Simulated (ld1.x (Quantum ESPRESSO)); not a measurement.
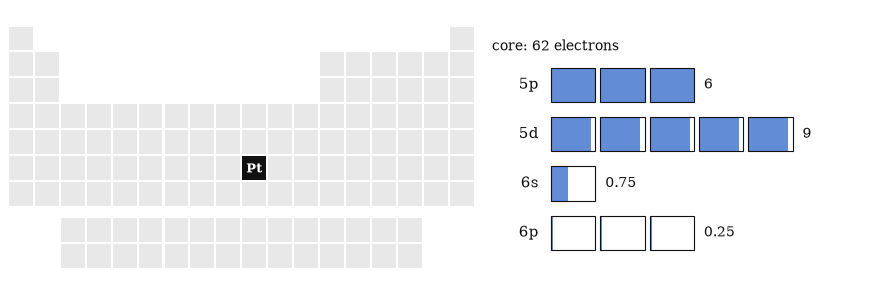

Left, the place of platinum in the periodic table; right, the valence shells of the reference configuration: a box for each of the 2l + 1 orbitals, shaded by the share of the shell that is filled, with the electron count at the right.

## Run report: Pt, pseudopotential generation

System: platinum (Pt, Z = 78), core [Kr] 4d10 4f14 5s2, reference valence 5p6 5d9 6s0.75 6p0.25, valence charge 16.
Method: TM potential, PBE, scalar-relativistic, made with ld1.x (Quantum ESPRESSO) 7.5.

**What the run reported**

| quantity | value |
| --- | --- |
| outcome | not converged |
| hardware | 1 CPU thread, shared host |
| wall time | 0.73 s |

**What went wrong**

The pseudo-atom did not reach self-consistency.

**Input**
```
 &input
   title='Pt', zed=78., rel=1, dft='PBE', iswitch=3,
   config='[Xe] 4f14 5d9 6s0.75 6p0.25',
   nld=3, rlderiv=2.85, eminld=-6.0, emaxld=5.0, deld=0.02
 /
 &inputp
   pseudotype=2, tm=.true., lloc=0,
   nlcc=.false.,
   file_pseudopw='Pt.UPF', file_wfcaegen='ae.wfc', file_wfcncgen='nc.wfc', file_beta='beta', file_chi='chi'
 /
3
5P  2  1   6.00   0.00  1.90  1.90  0.0
5D  3  2   9.00   0.00  2.10  2.10  0.0
6S  1  0   0.75   0.00  2.60  2.60  0.0
 &test
   configts(1)='5p6 5d9 6s0.75 6p0.25'
 /
```

Launched with:
```bash
ld1.x < Pt.in > Pt.out
```

**Output**
```
     Program LD1 v.7.5
     --------------------------- All-electron run ----------------------------

     Pt
     scalar relativistic calculation

     atomic number is 78.00
     dft =PBE   lsd =0 sic =0 latt =0  beta=0.20 tr2=1.0E-14
     Exchange-correlation= PBE
                           (   1   4   3   4   0   0   0)
     mesh =1277 r(mesh) =  98.81913 a.u. xmin = -7.00 dx = 0.01250
     1 Ry =  13.60569312 eV, c = 137.03599908

     n l     nl                  e(Ry)          e(Ha)          e(eV)
     1 0     1S 1( 2.00)     -5765.2203     -2882.6102    -78439.8187
     2 0     2S 1( 2.00)     -1012.8116      -506.4058    -13780.0040
     2 1     2P 1( 6.00)      -877.6185      -438.8093    -11940.6081
     3 0     3S 1( 2.00)      -237.9337      -118.9668     -3237.2526
     3 1     3P 1( 6.00)      -198.5714       -99.2857     -2701.7020
     4 0     4S 1( 2.00)       -51.1612       -25.5806      -696.0839
     4 1     4P 1( 6.00)       -38.2556       -19.1278      -520.4937
     3 2     3D 1(10.00)      -155.9291       -77.9646     -2121.5238
     5 0     5S 1( 2.00)        -7.5252        -3.7626      -102.3854
     5 1     5P 1( 6.00)        -4.1595        -2.0797       -56.5928
     4 2     4D 1(10.00)       -22.5929       -11.2964      -307.3920
     4 3     4F 1(14.00)        -5.1917        -2.5958       -70.6364
     5 2     5D 1( 9.00)        -0.4919        -0.2459        -6.6922
     6 0     6S 1( 0.75)        -0.4469        -0.2234        -6.0804
     6 1     6P 1( 0.25)        -0.0854        -0.0427        -1.1615

     final scf error:  1.3E-15 reached in  34 iterations

     Etot =  -36826.951543 Ry,  -18413.475771 Ha, -501056.201347 eV

     Ekin =   41083.345822 Ry,   20541.672911 Ha,  558967.395726 eV
     Encl =  -91523.965183 Ry,  -45761.982592 Ha,-1245246.983684 eV
     Eh   =   14321.989454 Ry,    7160.994727 Ha,  194860.593423 eV
     Exc  =    -708.321636 Ry,    -354.160818 Ha,   -9637.206813 eV

     normalization and overlap integrals

     s(1S/1S) =  1.000000  <r> =   0.0171  <r2> =    0.0004  r(max) =   0.0106
     s(2S/2S) =  1.000000  <r> =   0.0723  <r2> =    0.0062  r(max) =   0.0612
     s(2P/2P) =  1.000000  <r> =   0.0652  <r2> =    0.0052  r(max) =   0.0507
     s(3S/3S) =  1.000000  <r> =   0.1871  <r2> =    0.0400  r(max) =   0.1726
     s(3P/3P) =  1.000000  <r> =   0.1882  <r2> =    0.0411  r(max) =   0.1726
     s(4S/4S) =  1.000000  <r> =   0.4150  <r2> =    0.1944  r(max) =   0.3890
     s(4P/4P) =  1.000000  <r> =   0.4419  <r2> =    0.2219  r(max) =   0.4089
     s(3D/3D) =  1.000000  <r> =   0.1704  <r2> =    0.0340  r(max) =   0.1396
     s(5S/5S) =  1.000000  <r> =   0.9526  <r2> =    1.0186  r(max) =   0.8657
     s(5P/5P) =  1.000000  <r> =   1.1048  <r2> =    1.3824  r(max) =   0.9810
     s(4D/4D) =  1.000000  <r> =   0.4682  <r2> =    0.2534  r(max) =   0.4193
     s(4F/4F) =  1.000000  <r> =   0.5162  <r2> =    0.3247  r(max) =   0.3842
     s(5D/5D) =  1.000000  <r> =   1.6908  <r2> =    3.4748  r(max) =   1.2596
     s(6S/6S) =  1.000000  <r> =   2.9082  <r2> =    9.7587  r(max) =   2.3828
     s(6P/6P) =  1.000000  <r> =   5.0622  <r2> =   31.1447  r(max) =   3.6448

     ------------------------ End of All-electron run ------------------------

     --------------------- Generating NC pseudopotential ---------------------

      Generating local pot.: lloc=0, matching radius rcloc =   2.6000

      Wfc   5P  rcut= 1.903  Using Troullier-Martins method

      Wfc   5D  rcut= 2.103  Using Troullier-Martins method

     ------------------- End of pseudopotential generation -------------------

     --------------------------- All-electron run ----------------------------

     Pt
     scalar relativistic calculation

     atomic number is 78.00
     dft =PBE   lsd =0 sic =0 latt =0  beta=0.20 tr2=1.0E-14
     Exchange-correlation= PBE
                           (   1   4   3   4   0   0   0)
     mesh =1277 r(mesh) =  98.81913 a.u. xmin = -7.00 dx = 0.01250
     1 Ry =  13.60569312 eV, c = 137.03599908

     n l     nl                  e(Ry)          e(Ha)          e(eV)
     1 0     1S 1( 2.00)     -5765.2203     -2882.6102    -78439.8187
     2 0     2S 1( 2.00)     -1012.8116      -506.4058    -13780.0040
     2 1     2P 1( 6.00)      -877.6185      -438.8093    -11940.6081
     3 0     3S 1( 2.00)      -237.9337      -118.9668     -3237.2526
     3 1     3P 1( 6.00)      -198.5714       -99.2857     -2701.7020
     4 0     4S 1( 2.00)       -51.1612       -25.5806      -696.0839
     4 1     4P 1( 6.00)       -38.2556       -19.1278      -520.4937
     3 2     3D 1(10.00)      -155.9291       -77.9646     -2121.5238
     5 0     5S 1( 2.00)        -7.5252        -3.7626      -102.3854
     5 1     5P 1( 6.00)        -4.1595        -2.0797       -56.5928
     4 2     4D 1(10.00)       -22.5929       -11.2964      -307.3920
     4 3     4F 1(14.00)        -5.1917        -2.5958       -70.6364
     5 2     5D 1( 9.00)        -0.4919        -0.2459        -6.6922
     6 0     6S 1( 0.75)        -0.4469        -0.2234        -6.0804
     6 1     6P 1( 0.25)        -0.0854        -0.0427        -1.1615

     final scf error:  1.3E-15 reached in  34 iterations

     Etot =  -36826.951543 Ry,  -18413.475771 Ha, -501056.201347 eV

     Ekin =   41083.345822 Ry,   20541.672911 Ha,  558967.395726 eV
     Encl =  -91523.965183 Ry,  -45761.982592 Ha,-1245246.983684 eV
     Eh   =   14321.989454 Ry,    7160.994727 Ha,  194860.593423 eV
     Exc  =    -708.321636 Ry,    -354.160818 Ha,   -9637.206813 eV

     normalization and overlap integrals

     s(1S/1S) =  1.000000  <r> =   0.0171  <r2> =    0.0004  r(max) =   0.0106
     s(2S/2S) =  1.000000  <r> =   0.0723  <r2> =    0.0062  r(max) =   0.0612
     s(2P/2P) =  1.000000  <r> =   0.0652  <r2> =    0.0052  r(max) =   0.0507
     s(3S/3S) =  1.000000  <r> =   0.1871  <r2> =    0.0400  r(max) =   0.1726
     s(3P/3P) =  1.000000  <r> =   0.1882  <r2> =    0.0411  r(max) =   0.1726
     s(4S/4S) =  1.000000  <r> =   0.4150  <r2> =    0.1944  r(max) =   0.3890
     s(4P/4P) =  1.000000  <r> =   0.4419  <r2> =    0.2219  r(max) =   0.4089
     s(3D/3D) =  1.000000  <r> =   0.1704  <r2> =    0.0340  r(max) =   0.1396
     s(5S/5S) =  1.000000  <r> =   0.9526  <r2> =    1.0186  r(max) =   0.8657
     s(5P/5P) =  1.000000  <r> =   1.1048  <r2> =    1.3824  r(max) =   0.9810
     s(4D/4D) =  1.000000  <r> =   0.4682  <r2> =    0.2534  r(max) =   0.4193
     s(4F/4F) =  1.000000  <r> =   0.5162  <r2> =    0.3247  r(max) =   0.3842
     s(5D/5D) =  1.000000  <r> =   1.6908  <r2> =    3.4748  r(max) =   1.2596
     s(6S/6S) =  1.000000  <r> =   2.9082  <r2> =    9.7587  r(max) =   2.3828
     s(6P/6P) =  1.000000  <r> =   5.0622  <r2> =   31.1447  r(max) =   3.6448

     ------------------------ End of All-electron run ------------------------

     Computing logarithmic derivative in   2.85640

       Warning: n=2, l=1 expected 0 nodes, found 1
       Setting wfc to zero for this iteration
       (This warning will only be printed once per wavefunction)

     Message from routine run_pseudo:
     Warning: convergence not achieved
     Computing logarithmic derivative in   2.85640
     Computing the partial wave expansion
       no projector for channel:   0
     R is outside the sphere for l=    1 j= 0.00
     R is outside the sphere for l=    2 j= 0.00

     ---------------------- Testing the pseudopotential ----------------------

     Pt
     scalar relativistic calculation

     atomic number is 78.00   valence charge is 16.00
     dft =PBE   lsd =0 sic =0 latt =0  beta=0.20 tr2=1.0E-14
     mesh =1277 r(mesh) =  98.81913 xmin = -7.00 dx = 0.01250

     n l     nl             e AE (Ry)        e PS (Ry)    De AE-PS (Ry)
     2 1     5P   1( 6.00)       -4.15949       -4.15949       -0.00000
     3 2     5D   1( 9.00)       -0.49187       -0.49187        0.00000
     1 0     6S   1( 0.75)       -0.44690       -0.44690        0.00000
     3 1     6P   1( 0.25)       -0.08537       -0.06164       -0.02372  !

     eps = 4.8E-09  iter =201

     Etot =  -36826.951543 Ry,  -18413.475771 Ha, -501056.201347 eV
     Etotps =  -176.442400 Ry,     -88.221200 Ha,   -2400.621141 eV

     Ekin =      69.063201 Ry,      34.531600 Ha,     939.652719 eV
     Encl =    -272.482697 Ry,    -136.241349 Ha,   -3707.315963 eV
     Ehrt =     152.365933 Ry,      76.182967 Ha,    2073.044127 eV
     Ecxc =     -18.777826 Ry,      -9.388913 Ha,    -255.485332 eV
     Epseu=    -106.611010 Ry,     -53.305505 Ha,   -1450.516692 eV

     ---------------------- End of pseudopotential test ----------------------
```
